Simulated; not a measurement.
# How the lattice of GaSb takes up heat

GaSb (space group P6₃/mmc, No. 194); a = 4.716 Å and c = 5.766 Å. The phonons behind the curve were computed with PBEsol by linear response on a 3 × 3 × 2 mesh of wavevectors, at the computed lattice constants.

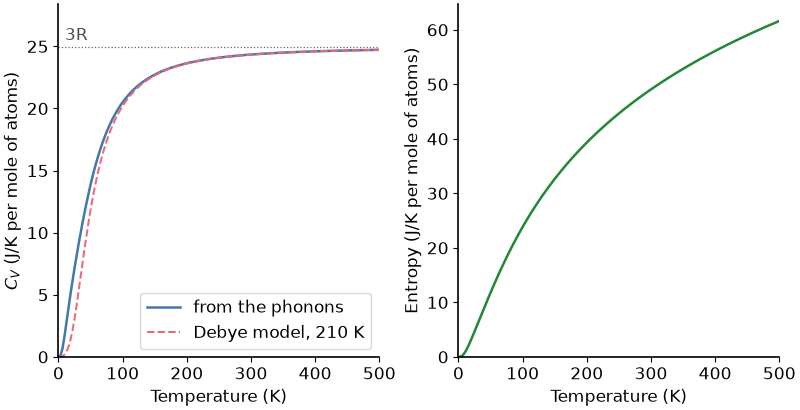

At 300 K the heat capacity is 24.3 J/K per mole of atoms, 98 % of the classical 3R = 24.9. It passes half of the classical value at 44 K. The highest phonon frequency is 185 cm⁻¹, which corresponds to 266 K: far below that temperature the stiffest modes are hardly excited. The dashed line is a Debye model with 210 K, taken from the second moment of the spectrum. It departs most near 25 K, where it is 4.1 J/K lower than the sum over the computed modes. The vibrational entropy at 300 K is 49.0 J/K per mole of atoms. The calculation is harmonic and at constant volume, so a measured heat capacity at constant pressure lies somewhat higher at high temperature.

The structure was drawn up for calculations; no measured crystal of this kind stands behind it.

Cost of the run (DFPT phonons, PBEsol, GaSb, 4 atoms, k-mesh 12×12×6, cutoff 420 eV, q-mesh 3×3×2): 15 min of wall time on 4 threads of Arm Neoverse V2, shared host.
